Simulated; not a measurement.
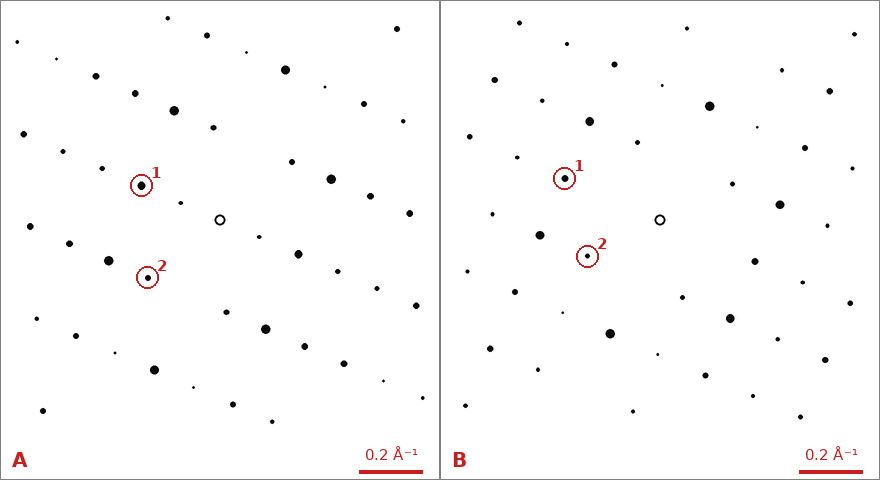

Kinematic electron diffraction patterns (200 kV, B = 0.5 Å², same scale) along [110] of the run's own cell, for the start and the end of one relaxation of SiTe3 with DFT PBE, scalar-relativistic, plane waves, PAW. k mesh 6×6×8. The start is a generated model structure, and the relaxation ends in the nearest stationary point of its symmetry, not necessarily the ground state. Spot 1 is -2 2 0 and spot 2 is -1 1 1 in both.

Start structure:

```
CELL_PARAMETERS angstrom
6.92938 0.00000 0.00000
-3.46469 6.00102 0.00000
0.00000 0.00000 5.02069
ATOMIC_POSITIONS crystal
Si 0.33333 0.66667 0.25000
Si 0.66667 0.33333 0.75000
Te 0.82264 0.64528 0.25000
Te 0.17736 0.82264 0.75000
Te 0.35472 0.17736 0.25000
Te 0.17736 0.35472 0.75000
Te 0.82264 0.17736 0.25000
Te 0.64528 0.82264 0.75000
```

> Which pattern belongs to the start structure, and which to the relaxed one?

B is the start: its cell gives d(1) = 3.001 Å, d(2) = 3.851 Å and an angle of 50.1°. A is the relaxed structure, with d(1) = 3.637 Å (+21.2 %), d(2) = 3.369 Å (-12.5 %) and 62.4°.

> Name reflections whose intensity changes strongly on relaxation.

1 -1 0 comes into sight; 3 -3 1 goes from 3 to 22 % of the strongest spot; 1 -1 1 goes from 5.5 to 12 % of the strongest spot; 2 -2 0 goes from 32 to 55 % of the strongest spot.

> What did the relaxation do to the structure and the energy?

The volume changed by +11.2 % to 29.03 Å³ an atom; with the mean shift removed, the atoms moved by up to 0.19 Å relative to the cell (Te most); the space group stayed P6_3/mmc (No. 194); the free energy fell by 250 meV an atom. Relaxed cell: a = 8.399 Å, b = 8.399 Å, c = 3.801 Å, α = 90.00°, β = 90.00°, γ = 120.00°.

Timing: the PBE cell relaxation behind this (8 atoms in its input) took 11 min on one thread of Intel Xeon Platinum 8259CL (Skylake/Cascade Lake), with a peak memory of 0.76 GiB. Launch command: `dft run input.yaml --threads 1 --pin off --max-ram 2560MiB --backend cpu --events-out ev --progress --plain --runs-dir out`. The host was shared with other jobs. The program was a development build.
